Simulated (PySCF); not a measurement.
## Geometry relaxation of CF₄

The run: geometry relaxation of CF₄ (carbon tetrafluoride). Method and program: PBE0-D3(BJ)/def2-SVP geometry optimisation, gas phase (PySCF 2.14.0).

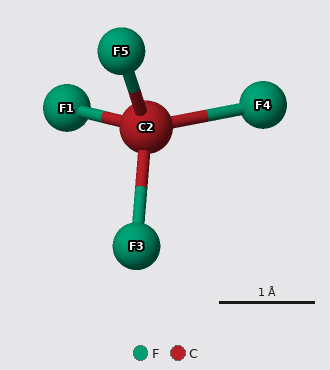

Figure 1. The structure as given in the input (ball-and-stick view, seen at a tilt; atoms are numbered from 1 in the order of the input).

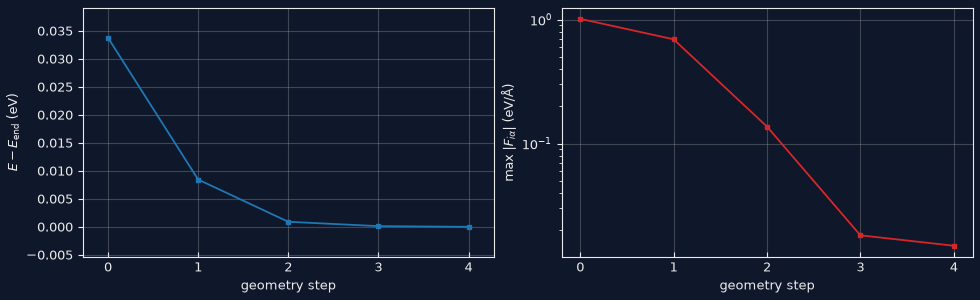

Figure 2. Progress of the relaxation, step by step (steps are counted from 0).

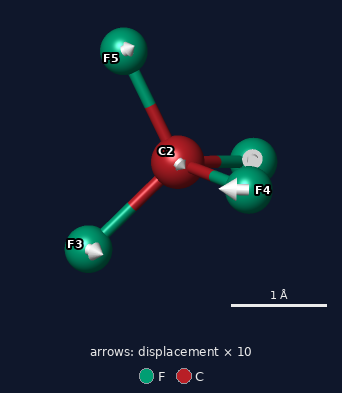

Figure 3. The starting structure with the displacements as white arrows, magnified 10 times (ball-and-stick view, seen at a tilt). The two geometries are laid on each other by the best rigid fit. The largest move after the best rigid fit is that of F4, 0.032 Å. Largest moves by element: F 0.032 Å, C 0.011 Å. Distances before and after: C2–F4 1.341 → 1.315 Å, F1–C2 1.301 → 1.316 Å, C2–F5 1.306 → 1.316 Å, C2–F3 1.323 → 1.316 Å. Among the angles that change: F1–C2–F4 107.0° → 109.5°. Over 4 geometry steps the energy falls by 0.034 eV. Largest force component: 1 eV/Å at the start, 0.015 eV/Å at the end. (Atoms are counted from 1 in the order of the input.)

The input that produced these results follows, with the program's output.

The input:
```
{"job": {"xc": "PBE0", "basis": "def2-SVP", "d3": "d3bj", "grid": 1, "shake": 0.01, "kind": "geom"}, "charge": 0, "multiplicity": 1}
F      0.402730     1.088440    -0.584190
C     -0.003940    -0.003960    -0.005600
F     -0.535250    -0.812620    -0.907670
F      1.072710    -0.572600     0.557430
F     -0.902670     0.266770     0.902130
```

The first line tells a small driver script what to run in PySCF; the rest is the geometry in Å.

Command:
```bash
OMP_NUM_THREADS=1 python <driver script> task.json out
```

Output:
```
step   0  E = -436.74472361  max force = 0.019744
step   1  E = -436.74565414  max force = 0.013504
step   2  E = -436.74593131  max force = 0.002666
step   3  E = -436.74595996  max force = 0.000353
step   4  E = -436.74596452  max force = 0.000292
optimisation converged
```

Trajectory as extended XYZ (Å, eV, eV/Å), 5 frames, from step=0 to step=4:
```
5
Properties=species:S:1:pos:R:3:forces:R:3 step=0 energy=-11884.42927
F     0.4027    1.0884   -0.5842   -0.0593   0.6517  -0.3541
C    -0.0039   -0.0040   -0.0056    0.8411  -0.7609   0.0079
F    -0.5353   -0.8126   -0.9077    0.3047   0.0449   0.2909
F     1.0727   -0.5726    0.5574   -1.0153   0.0267  -0.2564
F    -0.9027    0.2668    0.9021   -0.0713   0.0375   0.3117
5
Properties=species:S:1:pos:R:3:forces:R:3 step=1 energy=-11884.45459
F     0.3935    1.1101   -0.6012    0.0177  -0.0044   0.0214
C     0.0051    0.0045   -0.0114    0.2688  -0.6944   0.1749
F    -0.5111   -0.8226   -0.8967   -0.0296   0.1406  -0.1299
F     1.0364   -0.5954    0.5639   -0.0602   0.3198  -0.1668
F    -0.8904    0.2694    0.9074   -0.1966   0.2384   0.1004
5
Properties=species:S:1:pos:R:3:forces:R:3 step=2 energy=-11884.46213
F     0.3905    1.1018   -0.5998    0.0699   0.0787  -0.0431
C     0.0054   -0.0056   -0.0076    0.1101  -0.1371   0.0142
F    -0.5077   -0.8235   -0.9021   -0.0443   0.0055   0.0404
F     1.0402   -0.5865    0.5657   -0.0529   0.0763  -0.0347
F    -0.8948    0.2798    0.9060   -0.0827  -0.0234   0.0231
5
Properties=species:S:1:pos:R:3:forces:R:3 step=3 energy=-11884.46291
F     0.3950    1.1000   -0.6035    0.0004   0.0182  -0.0178
C     0.0066   -0.0067   -0.0076    0.0060  -0.0136  -0.0011
F    -0.5083   -0.8275   -0.8978    0.0113  -0.0066   0.0042
F     1.0406   -0.5794    0.5695   -0.0111  -0.0044   0.0060
F    -0.9002    0.2796    0.9015   -0.0066   0.0064   0.0087
5
Properties=species:S:1:pos:R:3:forces:R:3 step=4 energy=-11884.46303
F     0.3952    1.0983   -0.6075   -0.0044  -0.0055  -0.0020
C     0.0068   -0.0068   -0.0076   -0.0150   0.0135  -0.0053
F    -0.5053   -0.8316   -0.8956    0.0059  -0.0056   0.0025
F     1.0393   -0.5764    0.5739    0.0072  -0.0056   0.0121
F    -0.9024    0.2825    0.8988    0.0064   0.0032  -0.0073
```

Summary:

```tsv
quantity	value
outcome	converged
total energy	−436.745965 hartree
dipole moment	0.00 D
point group	Td
hardware	1 CPU thread, shared host
wall time	6 s
peak memory	0.31 GiB
```

Hardware: one thread of Arm Neoverse V2. The machine was shared with other jobs.
